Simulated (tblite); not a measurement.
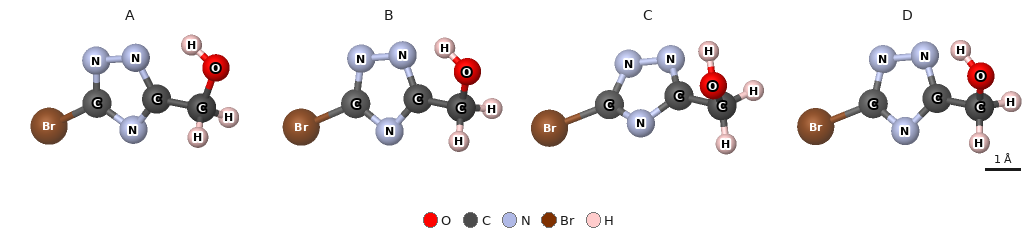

4 geometries from one relaxation of C₃H₃BrN₃O (charge −1), in shuffled order. The picture is a ball-and-stick view, seen at a tilt.

All numbers below come from GFN2-xTB geometry optimisation, gas phase in tblite 0.8.0. 

Order the frames from highest to lowest energy.

Answer. C, D, B, A. They are steps 0, 43, 52, 88, at +0.907 eV, +0.097 eV, +0.051 eV relative to the last. The energy falls by 0.907 eV in 88 geometry steps. The largest move after the best rigid fit is that of an N atom, 1.14 Å. Largest moves by element: N 1.14 Å, O 0.94 Å, H 0.84 Å, Br 0.83 Å, C 0.21 Å. Among the contacts that change: C–N 1.365 → 1.313 Å, Br–C 1.912 → 1.884 Å, C–C 1.514 → 1.488 Å, H–O 0.993 → 0.973 Å. Bond angles that change, for instance: C–N–C 110.7° → 99.2°, N–C–N 105.2° → 116.5°, C–C–N 128.0° → 120.5°. Groups turn about C–C by about 90°, C–O by about 60°.
